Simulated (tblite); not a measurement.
**Run report: CH7PSi2, geometry relaxation**

- system: CH7PSi2, multiplicity 3
- method: GFN2-xTB geometry optimisation, gas phase (tblite 0.8.0)

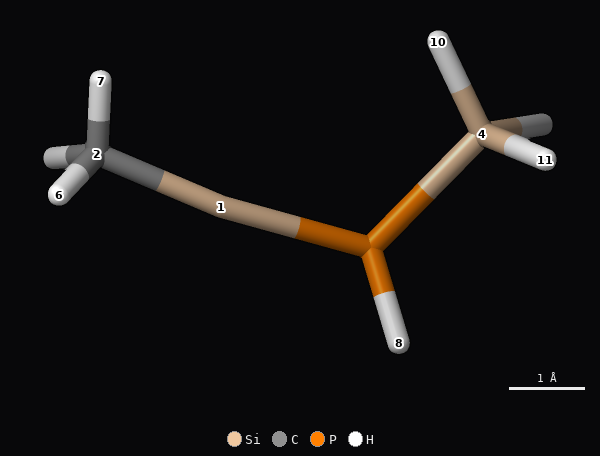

**Figure 1.** The starting structure (stick view, seen at a tilt; atoms are numbered from 1 in the order of the input).

Input
```
{"job": {"kind": "relax", "xc": "GFN2-xTB", "basis": "xTB"}, "charge": 0, "multiplicity": 3}
Si     1.038274    -0.048149    -0.178466
C      2.788952    -0.537767     0.103930
P     -1.107023     0.183753    -0.397285
Si    -2.271767    -0.185549     1.400905
H      3.062326    -1.302967    -0.542008
H      3.437321     0.257867    -0.100649
H      2.955505    -0.837757     1.076066
H     -1.527257     1.216289    -1.186644
H     -3.374337    -1.050102     1.100789
H     -1.485428    -0.791891     2.397015
H     -2.783766     1.038599     1.907578
```

The first line tells a small driver script what to run in tblite; the rest is the geometry in Å.

Run on 1 CPU thread, shared host.

Launch command:
```bash
OMP_NUM_THREADS=1 python <driver script> task.json out
```

The program's output
```
step      E/eV     max force
  0    -313.40887    2.281
  1    -313.66978    1.905
  2    -314.07409    1.998
  3    -314.24658    1.540
  4    -314.43034    1.386
  5    -314.56550    0.887
  6    -314.64831    0.911
  7    -314.68788    0.626
  8    -314.74810    0.621
  9    -314.78570    0.817
 10    -314.83986    0.594
 11    -314.86533    0.557
 12    -314.89869    0.715
 13    -314.92398    0.549
 14    -314.94309    0.385
 15    -314.95331    0.395
 16    -314.96630    0.603
 17    -314.98466    0.670
 18    -315.00377    0.467
 19    -315.01707    0.311
 20    -315.02577    0.236
 21    -315.03244    0.329
 22    -315.04155    0.387
 23    -315.05503    0.446
 24    -315.06891    0.363
 25    -315.07700    0.209
 26    -315.07981    0.132
 27    -315.08146    0.098
 28    -315.08356    0.151
 29    -315.08585    0.151
 30    -315.08831    0.128
 31    -315.09073    0.159
 32    -315.09302    0.141
 33    -315.09497    0.141
 34    -315.09648    0.104
 35    -315.09752    0.111
 36    -315.09828    0.117
 37    -315.09900    0.080
 38    -315.09959    0.065
 39    -315.10008    0.057
 40    -315.10049    0.060
 41    -315.10086    0.059
 42    -315.10116    0.048
 43    -315.10137    0.033
 44    -315.10150    0.032
 45    -315.10161    0.033
 46    -315.10178    0.044
 47    -315.10203    0.052
 48    -315.10236    0.049
 49    -315.10263    0.042
 50    -315.10278    0.032
 51    -315.10287    0.031
 52    -315.10298    0.030
 53    -315.10315    0.032
 54    -315.10336    0.036
 55    -315.10357    0.038
 56    -315.10373    0.039
 57    -315.10389    0.037
 58    -315.10408    0.036
 59    -315.10435    0.050
 60    -315.10463    0.048
 61    -315.10486    0.041
 62    -315.10508    0.048
 63    -315.10536    0.050
 64    -315.10572    0.054
 65    -315.10609    0.053
 66    -315.10633    0.033
 67    -315.10643    0.022
 68    -315.10648    0.021
 69    -315.10654    0.024
 70    -315.10666    0.043
 71    -315.10687    0.065
 72    -315.10720    0.075
 73    -315.10759    0.060
 74    -315.10793    0.051
 75    -315.10819    0.040
 76    -315.10849    0.063
 77    -315.10899    0.098
 78    -315.10986    0.124
 79    -315.11098    0.121
 80    -315.11160    0.119
 81    -315.11253    0.060
 82    -315.11300    0.052
 83    -315.11341    0.055
 84    -315.11372    0.047
 85    -315.11432    0.059
 86    -315.11494    0.061
 87    -315.11552    0.047
 88    -315.11576    0.029
 89    -315.11570    0.035
 90    -315.11582    0.015
 91    -315.11583    0.011
 92    -315.11583    0.005
```

Trajectory as extended XYZ (Å, eV, eV/Å), 9 of the 32 frames kept, from step=0 to step=92
```
11
Properties=species:S:1:pos:R:3:forces:R:3 step=0 energy=-313.40887
Si    1.0383   -0.0481   -0.1785   -1.0670   1.3800   0.3460
C     2.7890   -0.5378    0.1039    0.6000  -0.0830  -0.6170
P    -1.1070    0.1838   -0.3973   -0.5580  -0.8130  -1.0470
Si   -2.2718   -0.1855    1.4009   -0.7160   0.5630  -0.4580
H     3.0623   -1.3030   -0.5420    0.6260  -1.6450  -1.1590
H     3.4373    0.2579   -0.1006    0.9620   1.3200  -0.2800
H     2.9555   -0.8378    1.0761    0.4090  -0.7540   2.1130
H    -1.5273    1.2163   -1.1866   -0.3570   0.2270   0.2760
H    -3.3743   -1.0501    1.1008   -0.4780  -0.4470  -0.2390
H    -1.4854   -0.7919    2.3970    0.9480  -0.5950   0.7310
H    -2.7838    1.0386    1.9076   -0.3680   0.8460   0.3340
11
Properties=species:S:1:pos:R:3:forces:R:3 step=12 energy=-314.89869
Si    1.0285    0.3953   -0.1230    0.6920  -0.0320   0.1750
C     2.7717   -0.5214    0.0932   -0.3210  -0.0520  -0.1200
P    -1.0847   -0.1847   -0.5678   -0.1010   0.0370  -0.0180
Si   -2.2984   -0.1551    1.3195   -0.0250  -0.2100   0.3480
H     2.9507   -1.3462   -0.5995   -0.2630   0.1470   0.0040
H     3.5260    0.2301   -0.1027    0.0760   0.0710   0.0020
H     2.9440   -0.9039    1.0978   -0.1990   0.0810  -0.0150
H    -1.4353    1.1215   -0.8776    0.0460  -0.0470  -0.1450
H    -3.4388   -1.0400    1.1132   -0.0810  -0.0360  -0.1070
H    -1.4383   -0.7524    2.3385    0.0900  -0.0640   0.0840
H    -2.7927    1.0991    1.8896    0.0860   0.1050  -0.2090
11
Properties=species:S:1:pos:R:3:forces:R:3 step=24 energy=-315.06891
Si    1.1166    0.7040    0.0010    0.1270  -0.0310   0.0570
C     2.6642   -0.4570    0.0830   -0.0960   0.0390   0.0010
P    -0.8635   -0.2151   -0.4437   -0.1600   0.1160  -0.0430
Si   -2.2120   -0.2506    1.3717    0.1860   0.1240  -0.2860
H     2.6060   -1.2491   -0.6588   -0.0610   0.0360  -0.0300
H     3.5691    0.1153   -0.1029   -0.0540  -0.0510   0.0790
H     2.7329   -0.9200    1.0647    0.0830   0.0300  -0.0290
H    -1.4099    0.9730   -0.9249    0.0310  -0.2150  -0.0010
H    -3.3932   -1.0418    1.0840   -0.1410  -0.1690  -0.0940
H    -1.4517   -0.8301    2.4608    0.1170  -0.0740   0.1980
H    -2.6257    1.1138    1.6463   -0.0320   0.1960   0.1480
11
Properties=species:S:1:pos:R:3:forces:R:3 step=36 energy=-315.09828
Si    1.1156    0.7596    0.0766   -0.0240  -0.0150   0.0400
C     2.6251   -0.4431    0.0980   -0.0360   0.0050  -0.0230
P    -0.8241   -0.2311   -0.4252    0.1070  -0.0190  -0.0420
Si   -2.1745   -0.2258    1.3605   -0.0150   0.0030   0.0430
H     2.4875   -1.1925   -0.6774    0.0400  -0.0030   0.0080
H     3.5527    0.0878   -0.0919   -0.0390  -0.0090   0.0030
H     2.7163   -0.9516    1.0547   -0.0060   0.0120  -0.0150
H    -1.4201    0.8718   -1.0102   -0.0070   0.0000  -0.0210
H    -3.3286   -1.0546    1.0119   -0.0120   0.0420   0.0190
H    -1.4394   -0.8149    2.4784    0.0240  -0.0180  -0.0190
H    -2.5776    1.1368    1.7059   -0.0330   0.0010   0.0060
11
Properties=species:S:1:pos:R:3:forces:R:3 step=48 energy=-315.10236
Si    1.1056    0.7636    0.1188    0.0060  -0.0080   0.0160
C     2.6129   -0.4392    0.1003   -0.0370   0.0260   0.0190
P    -0.8052   -0.2478   -0.4229   -0.0210   0.0170  -0.0290
Si   -2.1646   -0.2172    1.3579   -0.0260   0.0020   0.0010
H     2.4716   -1.1776   -0.6833    0.0240  -0.0030  -0.0310
H     3.5358    0.0979   -0.0852    0.0260   0.0070  -0.0240
H     2.7147   -0.9621    1.0466   -0.0040  -0.0140   0.0340
H    -1.4089    0.8332   -1.0454    0.0060  -0.0230   0.0010
H    -3.3394   -1.0205    1.0227   -0.0080  -0.0030   0.0020
H    -1.4111   -0.8264    2.4515    0.0050  -0.0100   0.0150
H    -2.5785    1.1384    1.7201    0.0280   0.0090  -0.0030
11
Properties=species:S:1:pos:R:3:forces:R:3 step=57 energy=-315.10389
Si    1.0905    0.7512    0.1486   -0.0100  -0.0030  -0.0080
C     2.6120   -0.4331    0.1060   -0.0120   0.0160   0.0030
P    -0.8105   -0.2641   -0.4302   -0.0140   0.0040  -0.0150
Si   -2.1692   -0.2176    1.3515    0.0140  -0.0030   0.0080
H     2.4782   -1.1567   -0.6929   -0.0020  -0.0280   0.0010
H     3.5319    0.1106   -0.0776    0.0060   0.0350   0.0100
H     2.7200   -0.9686    1.0454    0.0040  -0.0190  -0.0090
H    -1.4092    0.8119   -1.0660    0.0040  -0.0120   0.0070
H    -3.3667   -1.0001    1.0461    0.0060   0.0150  -0.0170
H    -1.4064   -0.8404    2.4313   -0.0050  -0.0120   0.0220
H    -2.5377    1.1493    1.7190    0.0070   0.0080  -0.0040
11
Properties=species:S:1:pos:R:3:forces:R:3 step=69 energy=-315.10654
Si    1.0454    0.7102    0.1875   -0.0020   0.0070  -0.0110
C     2.6041   -0.4204    0.1144    0.0090   0.0020  -0.0010
P    -0.8295   -0.3177   -0.4512    0.0080  -0.0160   0.0160
Si   -2.1556   -0.2191    1.3498    0.0120  -0.0030   0.0030
H     2.5014   -1.1202   -0.7104    0.0100  -0.0020  -0.0060
H     3.4998    0.1704   -0.0435    0.0160  -0.0020   0.0010
H     2.7332   -0.9885    1.0319   -0.0080   0.0030   0.0010
H    -1.4173    0.7622   -1.0890   -0.0140   0.0000  -0.0040
H    -3.4034   -0.9227    1.0575   -0.0110   0.0040  -0.0070
H    -1.4187   -0.8835    2.4240   -0.0110  -0.0060  -0.0090
H    -2.4266    1.1717    1.7102   -0.0080   0.0140   0.0160
11
Properties=species:S:1:pos:R:3:forces:R:3 step=81 energy=-315.11253
Si    1.0463    0.7045    0.0839   -0.0210   0.0090  -0.0020
C     2.6328   -0.3917    0.0951   -0.0550   0.0180   0.0130
P    -0.8317   -0.3977   -0.3987   -0.0100  -0.0440  -0.0350
Si   -2.1738   -0.2091    1.3811    0.0090   0.0040  -0.0060
H     2.6320   -1.0651   -0.7569   -0.0010  -0.0080  -0.0180
H     3.5149    0.2343    0.0399    0.0590   0.0120  -0.0050
H     2.6961   -0.9860    1.0026   -0.0070  -0.0060   0.0040
H    -1.4739    0.6006   -1.1168    0.0470  -0.0010   0.0100
H    -3.4911   -0.7323    1.0157    0.0280   0.0060   0.0290
H    -1.5424   -1.0030    2.4335   -0.0300  -0.0140  -0.0080
H    -2.2765    1.1878    1.8017   -0.0190   0.0220   0.0190
11
Properties=species:S:1:pos:R:3:forces:R:3 step=92 energy=-315.11583
Si    1.0179    0.6895    0.0406    0.0010   0.0000   0.0010
C     2.6348   -0.3582    0.0864    0.0030  -0.0010  -0.0020
P    -0.8310   -0.4890   -0.3752    0.0010  -0.0020   0.0040
Si   -2.1687   -0.1967    1.3954    0.0020  -0.0010  -0.0030
H     2.7000   -0.9939   -0.7927    0.0020   0.0020   0.0020
H     3.5051    0.2890    0.1069   -0.0050  -0.0020   0.0000
H     2.6626   -0.9912    0.9695    0.0000  -0.0010  -0.0020
H    -1.4737    0.4612   -1.1532   -0.0010   0.0030  -0.0030
H    -3.5313   -0.5669    1.0147    0.0020   0.0000   0.0020
H    -1.6510   -1.0923    2.4272   -0.0020   0.0000   0.0010
H    -2.1320    1.1907    1.8615   -0.0010   0.0010  -0.0010
```

Summary

| quantity | value |
| --- | --- |
| outcome | converged |
| total energy | −315.1158 eV |
| wall time | 2.1 s |
| peak memory | 0.17 GiB |

Hardware: one thread of Arm Neoverse V2. The machine was shared with other jobs.
